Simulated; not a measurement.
# A thicker film of BaF2 (110) from two thinner ones

In a field along its normal an insulating film takes a dipole p. Written as a length, p/(ε₀AE), it should grow by 1 − 1/ε for each ångström added.

Set-up. Plane waves with PAW datasets (the program's set soft_2), PBEsol; fluorite films relaxed at a bulk in-plane lattice constant near the measured one, then held in weak fields of both signs with a dipole correction (A is the cell's area, E the outer field).

| run | distance between the outer atoms (Å) | p/(ε₀AE) (Å) |
| --- | --- | --- |
| 4 units | 6.311 | 5.212 |
| 6 units | 10.599 | 7.733 |
| 9 units | 17.045 | ? |

**Question.** What value belongs in the row marked “?”, and how far can the other rows tell?

Two rows fix a line: slope = (7.733 − 5.212) / (10.599 − 6.311) = 0.5879, intercept 1.5018. That slope means ε = 1/(1 − 0.5879) = 2.43. At 17.045 it gives 0.5879 × 17.045 + 1.5018 = 11.523 Å, beyond the rows fitted. Rounding of the rows alone allows about ±0.003 Å there; two rows can't show whether the line holds.

The run itself gives 11.506 Å: a miss of −0.017 Å, or 0.1 % of the value. The length is met to within 1 %, though ε is more sensitive than the length: the two thickest films give ε = 2.41.

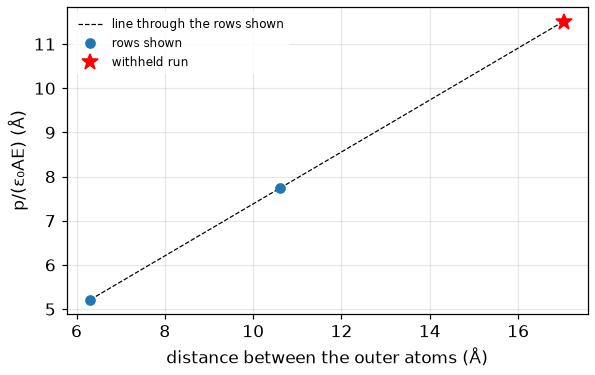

The fit and the withheld run.

**Limits.** This is the electronic response alone. A unit is one step of the cut along the normal (a plane, a pair of planes or a cell), and the layers relax along it, away from their bulk spacing where the functional's lattice constant differs from the one held.

Wall times in the study that this comes from, which may hold more runs than are used here (PBEsol, BaF2, k-mesh 6×4×1, cutoff 420 eV), all on 4 threads of Intel Xeon 6975P-C (Granite Rapids), shared host:

| run | atoms | runs | wall time |
| --- | --- | --- | --- |
| relaxation of atoms | 12 | 3 | 23 to 49 s each |
| SCF | 12 | 2 | 9.9 to 13 s each |
| relaxation of atoms | 18 | 1 | 94 s |
| SCF | 18 | 2 | 23 s each |
| relaxation of atoms and DOS | 27 | 1 | 4 min |
| SCF | 27 | 2 | 44 to 46 s each |
| relaxation of atoms | 27 | 2 | 88 to 92 s each |
